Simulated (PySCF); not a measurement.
Run report: CH₄AlCl₃N₂O, calculation

The run: calculation of CH₄AlCl₃N₂O. Method and program: PBE0-D3(BJ)/def2-SVP geometry optimisation, gas phase (PySCF 2.14.0).

The run did not end well.

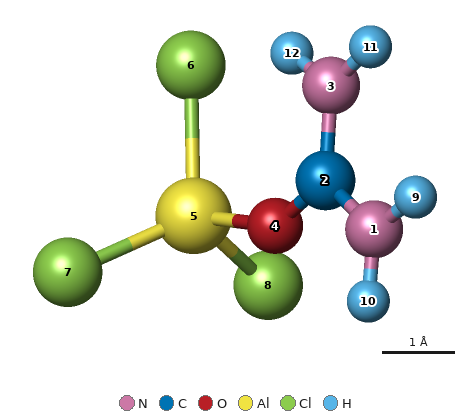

The structure as given in the input (ball-and-stick view, seen at a tilt; atoms are numbered from 1 in the order of the input). Sticks mark near contacts.

The input:
```
{"job": {"xc": "PBE0", "basis": "def2-SVP", "d3": "d3bj", "grid": 1, "kind": "geom"}, "charge": 0, "multiplicity": 1}
N     -3.014360    -1.146770    -1.126340
C     -2.141750    -0.665240    -0.227610
N     -2.527420    -0.449440     1.023140
O     -0.964780    -0.427050    -0.592270
Al     0.698720     0.183160    -0.056930
Cl     0.286190     0.626110     1.967600
Cl     0.977040     1.850070    -1.229040
Cl     1.894600    -1.471340    -0.311130
H     -3.969590    -1.355310    -0.897570
H     -2.690260    -1.299280    -2.066690
H     -3.459300    -0.626550     1.352060
H     -1.810970    -0.078300     1.649830
```

The first line tells a small driver script what to run in PySCF; the rest is the geometry in Å.

The program's output:
```
step   0  E = -1847.11013701  max force = 0.018703
step   1  E = -1847.11362958  max force = 0.008306
step   2  E = -1847.11367441  max force = 0.011277
step   3  E = -1847.11439311  max force = 0.005141
step   4  E = -1847.11415792  max force = 0.006552
step   5  E = -1847.11439404  max force = 0.002727
step   6  E = -1847.11445509  max force = 0.000676
step   7  E = -1847.11445631  max force = 0.001097
step   8  E = -1847.11445053  max force = 0.001395
step   9  E = -1847.11445044  max force = 0.000559
step  10  E = -1847.11445307  max force = 0.000438
step  11  E = -1847.11445623  max force = 0.000465
step  12  E = -1847.11445883  max force = 0.000513
step  13  E = -1847.11446147  max force = 0.000575
step  14  E = -1847.11446416  max force = 0.000628
step  15  E = -1847.11446662  max force = 0.000704
step  16  E = -1847.11446831  max force = 0.000751
step  17  E = -1847.11446781  max force = 0.000625
step  18  E = -1847.11446801  max force = 0.000628
step  19  E = -1847.11446822  max force = 0.000632
step  20  E = -1847.11446831  max force = 0.000641
step  21  E = -1847.11446836  max force = 0.000646
step  22  E = -1847.11446838  max force = 0.000647
step  23  E = -1847.11446838  max force = 0.000648
step  24  E = -1847.11446839  max force = 0.000650
step  25  E = -1847.11446840  max force = 0.000652
step  26  E = -1847.11446840  max force = 0.000654
step  27  E = -1847.11446841  max force = 0.000656
step  28  E = -1847.11446841  max force = 0.000658
step  29  E = -1847.11446842  max force = 0.000659
step  30  E = -1847.11446842  max force = 0.000662
step  31  E = -1847.11446843  max force = 0.000664
step  32  E = -1847.11446844  max force = 0.000666
step  33  E = -1847.11446845  max force = 0.000667
step  34  E = -1847.11446845  max force = 0.000669
step  35  E = -1847.11446845  max force = 0.000670
step  36  E = -1847.11446845  max force = 0.000672
step  37  E = -1847.11446846  max force = 0.000674
step  38  E = -1847.11446847  max force = 0.000676
step  39  E = -1847.11446848  max force = 0.000677
step  40  E = -1847.11446848  max force = 0.000678
step  41  E = -1847.11446849  max force = 0.000679
step  42  E = -1847.11446849  max force = 0.000680
step  43  E = -1847.11446850  max force = 0.000683
step  44  E = -1847.11446851  max force = 0.000684
step  45  E = -1847.11446852  max force = 0.000686
optimisation not converged
```

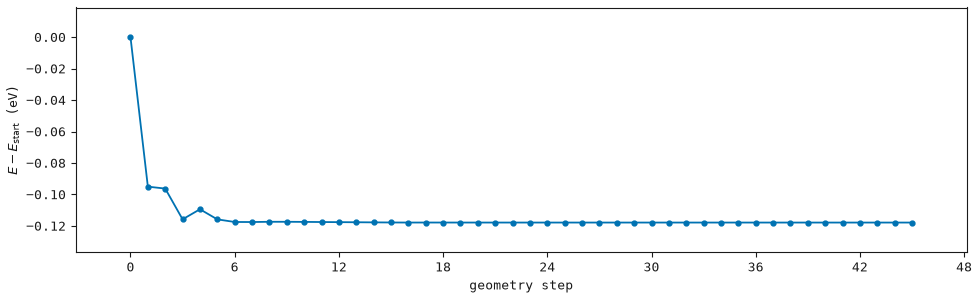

Progress of the relaxation, step by step (steps are counted from 0).

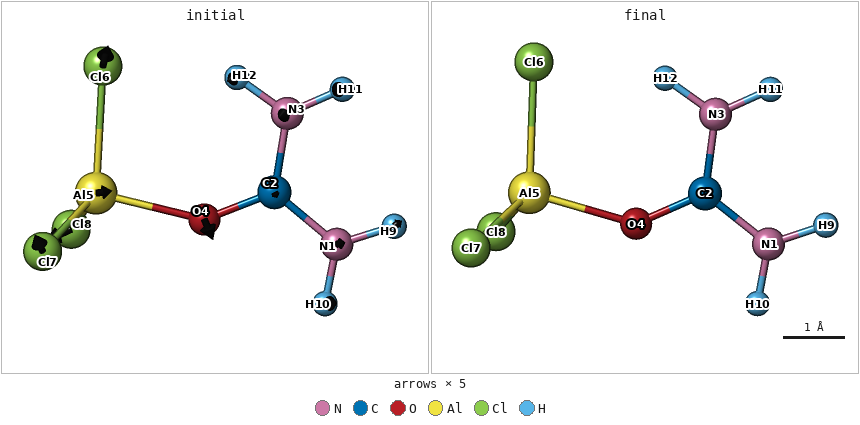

Before (left) and after (right) the relaxation, at one scale (ball-and-stick view, seen at a tilt). The black arrows give the displacements, magnified 5 times. The relaxation stopped without meeting its thresholds, so the last structure isn't shown to be converged. Cl8 moves most after the best rigid fit: 0.097 Å. By element the largest moves are Cl 0.097 Å, O 0.079 Å, H 0.065 Å, Al 0.056 Å, N 0.055 Å, C 0.022 Å. Distances before and after: Al5–Cl7 2.057 → 2.114 Å, Al5–Cl6 2.113 → 2.166 Å, O4–Al5 1.851 → 1.844 Å, N1–H10 1.006 → 1.011 Å. Among the angles that change: C2–O4–Al5 145.2° → 140.2°, O4–Al5–Cl6 99.8° → 103.6°, Cl7–Al5–Cl8 120.2° → 117.6°. The energy falls by 0.118 eV in 45 geometry steps. Largest force component: 0.96 eV/Å at the start, 0.035 eV/Å at the end. (Atoms are counted from 1 in the order of the input.)

What the run reported:

- outcome: not converged
- total energy: −1847.114469 hartree
- dipole moment: 10.85 D
- point group: C1
- hardware: 8 threads of Intel Xeon @ 2.70GHz, 189 GiB of memory available, shared host
- wall time: 4.9 min (CPU time 24 min)
- peak memory: 0.63 GiB

Diagnosis:

The run did not converge. Its last values are not results.
